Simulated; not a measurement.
CH4FNOSi (SMILES NC(=O)[SiH2]F)

The calculation's input:

```
crystal:
  periodic: [false, false, false]
  atoms:
    - {symbol: N, position_ang: [-0.102625, 0.776478, 1.347249]}
    - {symbol: C, position_ang: [0.598505, 0.010225, 0.487003]}
    - {symbol: O, position_ang: [1.740508, -0.367232, 0.686867]}
    - {symbol: Si, position_ang: [-0.172264, -0.556107, -1.157367]}
    - {symbol: F, position_ang: [-1.671124, 0.010988, -1.288840]}
    - {symbol: H, position_ang: [0.322695, 1.067190, 2.214450]}
    - {symbol: H, position_ang: [-1.042695, 1.063731, 1.139336]}
    - {symbol: H, position_ang: [0.637226, -0.017972, -2.271301]}
    - {symbol: H, position_ang: [-0.221627, -2.033603, -1.174698]}
basis:
  gaussian: {orbitals: def2-TZVPP}
hamiltonian: {xc: pbe0, dispersion: d4}
output: {orbitals: {seedname: orbitals}}
```

Launched as:

```sh
dft run in.yaml --threads 2 --pin off --events-out ev --progress --plain --max-ram 4352MiB
```

Geometry: PBE0-D4/def2-TZVP.

Method: RKS PBE0-D4/def2-TZVPP.

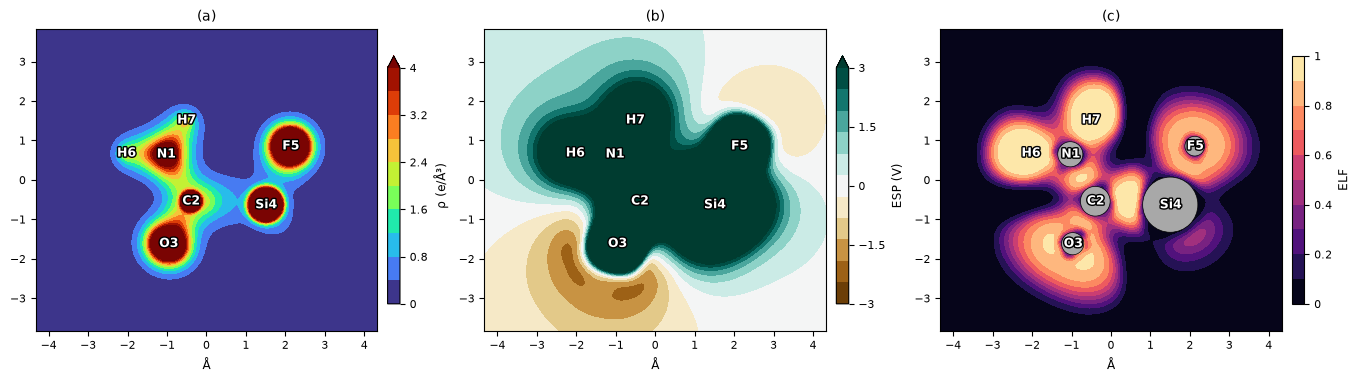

Figure 1. (a) total electron density; (b) molecular electrostatic potential; (c) electron localisation function on the plane of atoms O3, C2 and Si4. Grey discs cover the atomic cores in the ELF map.

Read the bonding off the picture.

Answer. Atoms in the plane: N, C, O, Si, F and H. C–O (1.22 Å): the density is about 3.3 e/Å³ at the midpoint; the ELF peaks at about 0.85 between the atoms: a multiple bond. C–N (1.35 Å): the density is about 2.4 e/Å³ at the midpoint; the ELF peaks at about 0.90 between the atoms (localised, covalent bonding). Si–F (1.61 Å): ρ at the midpoint is about 1.1 e/Å³; the ELF peaks at about 0.85 in the valence shell of F, 0.6 Å from its nucleus, and is about 0.45 at the midpoint. C–Si (1.90 Å): ρ at the midpoint is about 0.97 e/Å³; the ELF peaks at about 1 between the atoms, as expected for a shared electron pair. N–H (1.00 Å): ρ at the midpoint is about 3 e/Å³; the ELF climbs to about 1 towards the hydrogen, as it does in any bond to H (a covalent bond by its length). The ELF also peaks beside O3 and F5, away from the bonds: lone-pair regions. In this plane, outside the dense part of the molecule, the potential is most negative (−2.1 V) near O3.

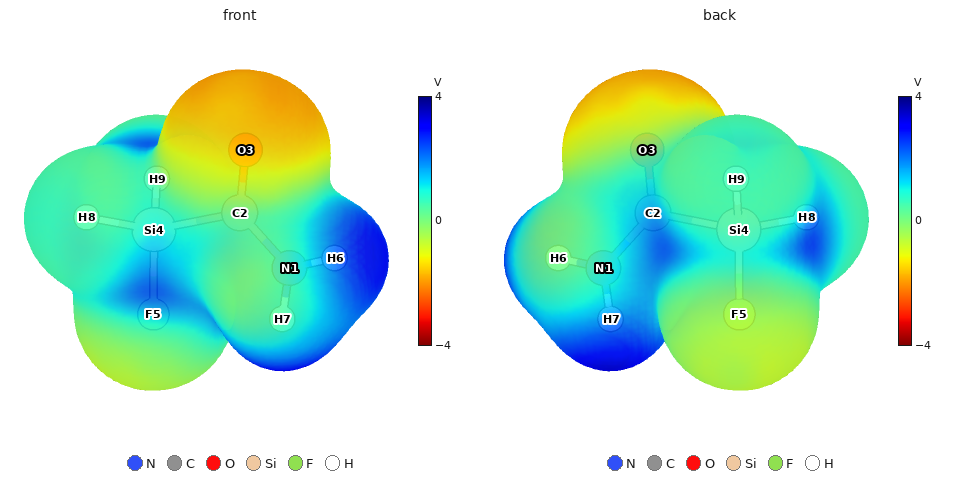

Figure 2. The molecular electrostatic potential painted on the density surface at 0.004 e/bohr³, seen from the front and from behind; red is negative and blue positive.

Where is the surface potential most negative and most positive?

Answer. The most negative region (about −1.9 V) lies over O3, the most positive (about +3.3 V) over H7. O3 is a likely acceptor of a hydrogen bond.

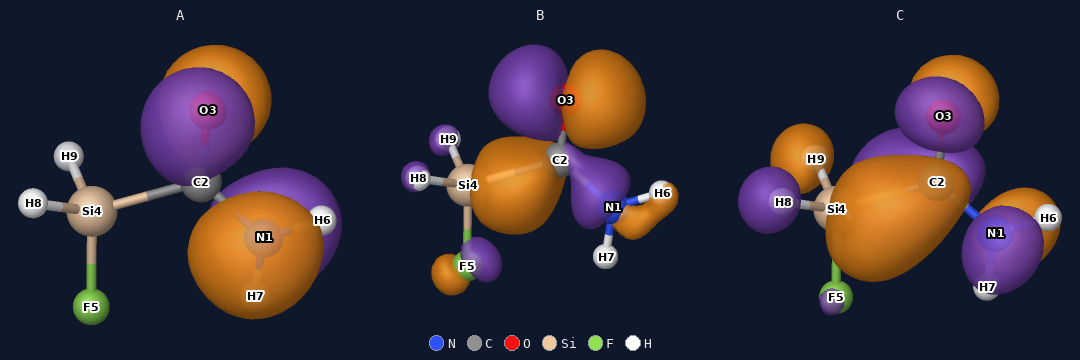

Figure 3. Three frontier orbitals at ±0.1 Å⁻³ᐟ² (orange and purple are the two phases), in no order.

Order the three orbitals by energy and name them.

Answer. A is the HOMO−1 (−8.31 eV). Its weight (Hirshfeld) is mainly on N1 (about 45 %), O3 (about 35 %) and C2 (about 10 %); largely a combination of lone pairs on N1 and O3. B is the HOMO (−7.35 eV). It lies mainly on O3 (about 60 %), C2 (about 15 %), Si4 (about 10 %) and N1 (about 5 %). C is the LUMO (−0.44 eV). By Hirshfeld shares it lies mainly on C2 (about 35 %), O3 (about 20 %), Si4 (about 20 %) and N1 (about 15 %).

What is the HOMO–LUMO gap?

Answer. 6.91 eV between the orbital energies.

Run time: the PBE0-D4/def2-TZVPP single point behind this (9 atoms in its input) took 4.7 s of wall time on 2 threads of Arm Neoverse V1. The host was shared, and the program was a development build.
